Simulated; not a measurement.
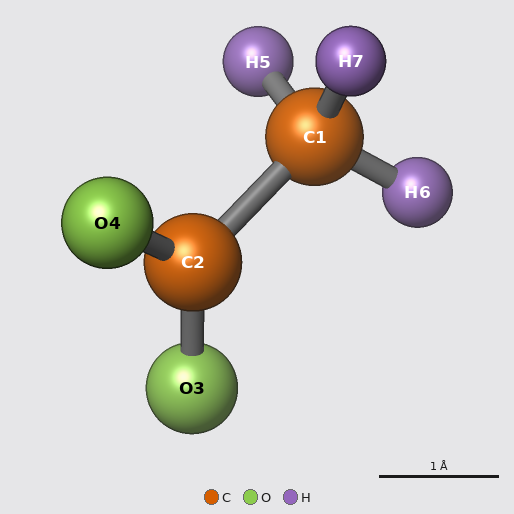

Charge −1, singlet. The computed structure is the end point of a PBE0-D4/def2-TZVPD optimisation. No frequency run is at hand to confirm it as a minimum.

Estimate the angles C2–C1–H5, C2–C1–H6, H5–C1–H6, H6–C1–H7, C1–C2–O3, O3–C2–O4.

```json
{"angle": "C2–C1–H5", "degrees": "108.4"}
{"angle": "C2–C1–H6", "degrees": "111.1"}
{"angle": "H5–C1–H6", "degrees": "107.8"}
{"angle": "H6–C1–H7", "degrees": "110.5"}
{"angle": "C1–C2–O3", "degrees": "115.6"}
{"angle": "O3–C2–O4", "degrees": "128.8"}
```

Cost: the PBE0-D4/def2-TZVPD relaxation behind this (7 atoms in its input) took 42 s on one NVIDIA H100 GPU, with 2 threads of AMD EPYC 7R13. The host and GPU were shared, and the program was a development build.
